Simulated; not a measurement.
# The potential across Pt(322)

A slab of Pt(322) between vacuum on both sides (PBE-D3(BJ), 22 × 6 k-points in the plane). The curve is the electrostatic potential energy of an electron, averaged over planes parallel to the surface; zero is the Fermi level.

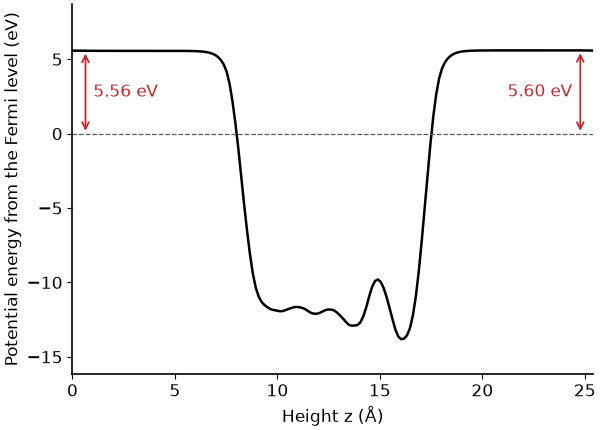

Away from the slab the potential is flat, and its height above the Fermi level is the work function: 5.60 eV on the upper face and 5.56 eV on the lower one. The difference of 0.04 eV is the step that the slab's dipole makes between its two sides. Near the atoms the curve depends on how their cores are smoothed; only its flat parts count here.

Unless a measurement is named, the values are calculated.

Measured cost: 5 min on 4 threads of AMD EPYC 9R14 (Zen 4), shared host (SCF and DOS, PBE-D3(BJ), Pt, 19 atoms, k-mesh 22×6×1, cutoff 420 eV).
